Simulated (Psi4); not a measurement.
# M06-L/def2-SVPD run of ZnH2S (SMILES [SH][ZnH])

What is the vertical singlet–triplet gap of ZnH2S at M06-L/def2-SVPD? 

Program for the calculation: Psi4 1.11.

2 further runs of the same task are left out: 1 that didn't finish, 1 set aside as unsound or not needed.

## Step 1: The system as given

ZnH2S has 4 atoms, charge 0, and is taken as a singlet. SMILES: `[SH][ZnH]`. The coordinates come from a PBE0-D4/def2-TZVP relaxation.

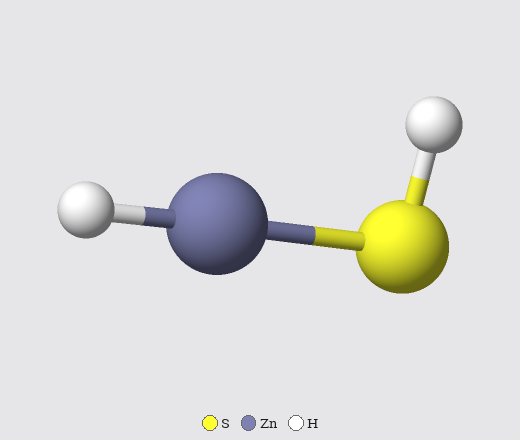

The structure, seen from a chosen angle (sulfur yellow, zinc blue, hydrogen white).

## Step 2: Energy and forces at M06-L/def2-SVPD

input.inp reads:

```
memory 1600 MB

molecule molecule1 {
  0 1
  S     -0.14909939    -2.77562973     0.58373640
  Zn    -0.64364072     1.06504964    -0.77856716
  H      1.92581989    -2.16335847     1.91769407
  H     -1.02801101     3.75998807    -1.76122475
  units bohr
  symmetry c1
}

set globals {
  reference rks
  puream true
  e_convergence 1e-09
  d_convergence 1e-08
  scf_type pk
  dft_radial_points 99
  dft_spherical_points 590
}

result, w = gradient("m06-l/def2-SVPD", return_wfn=True)
oeprop(w, "MULLIKEN_CHARGES", "LOWDIN_CHARGES", "DIPOLE", title="M06-L")
```

Command:

```
$ psi4 -i input.inp -o input.out -n 1
```

input.out:

```text
[...]
  Running in c1 symmetry.
[...]
  Nuclear repulsion =  142.095423634156958
[...]
  Multiplicity = 1
[...]
  Nalpha       = 24
  Nbeta        = 24
[...]
    Number of basis functions: 77
[...]
   @RKS iter   1: -2176.24657948627464   -8.63796e-01   3.07057e-02 DIIS/ADIIS
[...]
   @RKS iter  14: -2178.38139406609071   -1.81899e-12   3.22530e-09 DIIS
[...]
  @RKS Final Energy: -2178.38139406609071
   => Energetics <=
    Nuclear Repulsion Energy =            142.0954236341569583
    One-Electron Energy =               -3316.1854780905073312
    Two-Electron Energy =                1093.2307216069586957
    DFT Exchange-Correlation Energy =     -97.5220612166992282
    Empirical Dispersion Energy =           0.0000000000000000
    VV10 Nonlocal Energy =                  0.0000000000000000
    Total Energy =                      -2178.3813940660907065
[...]
  -Total Gradient:
     Atom            X                  Y                   Z
    ------   -----------------  -----------------  -----------------
       1        0.000988541868     0.002988733413    -0.000070314516
       2        0.000560801351    -0.003706169900     0.001373020638
       3       -0.001353802482    -0.000415283257    -0.000866201385
       4       -0.000208939711     0.001145692935    -0.000449545291
[...]
 Multipole Moments:
 ------------------------------------------------------------------------------------
     Multipole            Electronic (a.u.)      Nuclear  (a.u.)        Total (a.u.)
 ------------------------------------------------------------------------------------
 L = 1.  Multiply by 2.5417464519 to convert [e a0] to [Debye]
 Dipole X            :         -1.0946637            1.2672240            0.1725603
 Dipole Y            :          2.0179615           -1.5254822            0.4924794
 Dipole Z            :         -1.3171307            1.3123578           -0.0047729
 Magnitude           :                                                    0.5218580
[...]
  Mulliken Charges: (a.u.)
   Center  Symbol    Alpha    Beta     Spin     Total
       1     S     8.39586  8.39586  0.00000 -0.79172
       2    ZN    14.70466 14.70466  0.00000  0.59069
       3     H     0.36993  0.36993  0.00000  0.26015
       4     H     0.52956  0.52956  0.00000 -0.05911
   Total alpha = 24.00000, Total beta = 24.00000, Total charge = -0.00000
  Lowdin Charges: (a.u.)
   Center  Symbol    Alpha    Beta     Spin     Total
       1     S     8.03867  8.03867  0.00000 -0.07734
       2    ZN    14.64987 14.64987  0.00000  0.70026
[...]
```

It took 29 s on 1 thread of Intel Xeon Platinum 8259CL at 2.50GHz (Skylake/Cascade Lake), shared host; peak memory 0.79 GiB.

## Step 3: The triplet

run.py reads:

```python
import numpy as np
from ase.calculators.psi4 import Psi4
from ase import Atoms

a = Atoms(['S', 'Zn', 'H', 'H'], positions=[
    [-0.078900, -1.468800, 0.308900],
    [-0.340600, 0.563600, -0.412000],
    [1.019100, -1.144800, 1.014800],
    [-0.544000, 1.989700, -0.932000],
])
calc = Psi4(atoms=a, method='m06-l', basis='def2-SVPD', memory='1600MB', num_threads=1, charge=0, multiplicity=3, label='psi4-calc', reference='uks')
calc.psi4.set_options({'puream': True, 'e_convergence': 1e-09, 'd_convergence': 1e-08, 'scf_type': 'pk', 'dft_radial_points': 99, 'dft_spherical_points': 590, 'maxiter': 200})
a.calc = calc

forces = a.get_forces()
print(f'energy: {a.get_potential_energy():.6f} eV')
print('forces / eV A^-1')
print(np.round(forces, 5))
```

Command:

```
$ python run.py
```

psi4-calc.dat:

```text
[...]
  Running in c1 symmetry.
[...]
  Nuclear repulsion =  142.095423397172056
[...]
  Multiplicity = 3
[...]
  Nalpha       = 25
  Nbeta        = 23
[...]
    Number of basis functions: 77
[...]
   @UKS iter   1: -2175.79023003693692   -4.07446e-01   3.12792e-02 ADIIS/DIIS
[...]
   @UKS iter  20: -2178.17601567309248   -2.09184e-11   8.35242e-09 DIIS
[...]
   @S^2 Observed:                2.004429729E+00
[...]
    Orbital Energies [Eh]
    ---------------------
    Alpha Occupied:
       1A   -346.691650     2A    -88.611080     3A    -42.162169
       4A    -37.064001     5A    -37.062482     6A    -37.061633
       7A     -7.998135     8A     -5.918668     9A     -5.908115
      10A     -5.903474    11A     -4.846997    12A     -3.197399
      13A     -3.195692    14A     -3.190864    15A     -0.776475
      16A     -0.478036    17A     -0.455706    18A     -0.452686
      19A     -0.440435    20A     -0.440165    21A     -0.423432
      22A     -0.359735    23A     -0.351855    24A     -0.288631
      25A     -0.066032
    Alpha Virtual:
[...]
  @UKS Final Energy: -2178.17601567309248
   => Energetics <=
    Nuclear Repulsion Energy =            142.0954233971720555
    One-Electron Energy =               -3314.3958528964831203
    Two-Electron Energy =                1091.5646239449165478
    DFT Exchange-Correlation Energy =     -97.4402101186977774
    Empirical Dispersion Energy =           0.0000000000000000
    VV10 Nonlocal Energy =                  0.0000000000000000
    Total Energy =                      -2178.1760156730924791
[...]
 Multipole Moments:
 ------------------------------------------------------------------------------------
     Multipole            Electronic (a.u.)      Nuclear  (a.u.)        Total (a.u.)
 ------------------------------------------------------------------------------------
 L = 1.  Multiply by 2.5417464519 to convert [e a0] to [Debye]
 Dipole X            :         -0.6074954            1.2672240            0.6597286
 Dipole Y            :          0.9450714           -1.5254822           -0.5804108
 Dipole Z            :         -0.6852259            1.3123578            0.6271320
 Magnitude           :                                                    1.0795430
[...]
  -Total Gradient:
     Atom            X                  Y                   Z
    ------   -----------------  -----------------  -----------------
       1        0.030024374115     0.006660160792     0.019878740948
       2        0.022561887997    -0.019248221140     0.021292005029
       3       -0.048284880252     0.010299161934    -0.037473031233
       4       -0.004315917923     0.002279290739    -0.003705660345
[...]
```

On the terminal:

```text
energy: -59271.188391 eV
forces / eV A^-1
[[-1.54392 -0.34248 -1.02221]
 [-1.16018  0.98978 -1.09488]
 [ 2.48291 -0.5296   1.92694]
 [ 0.22193 -0.11721  0.19055]]
```

It took 49 s on 1 thread of Intel Xeon Platinum 8259CL at 2.50GHz (Skylake/Cascade Lake), shared host; peak memory 0.83 GiB.

## Step 4: What came out

At M06-L/def2-SVPD:

| quantity | value |
| --- | --- |
| singlet: total energy | -2178.38139 Eh |
| singlet: dipole moment | 1.33 D |
| singlet: HOMO energy | -6.30 eV |
| singlet: LUMO energy | -1.05 eV |
| singlet: HOMO–LUMO gap | 5.24 eV |
| singlet: largest force on an atom | 0.205 eV/Å |
| triplet: total energy | -2178.17602 Eh |
| triplet: dipole moment | 2.74 D |
| triplet: HOMO energy (highest over α and β) | -1.80 eV |
| triplet: ⟨S²⟩ | 2.004 |
| triplet: largest force on an atom | 3.187 eV/Å |
| vertical energy of the triplet above the singlet | 5.589 eV |

At this shape the triplet lies 5.59 eV (129 kcal/mol) above the singlet. Mulliken charges (singlet) run from -0.79 on S1 to +0.59 on Zn2; in a basis this large or diffuse they mean little.
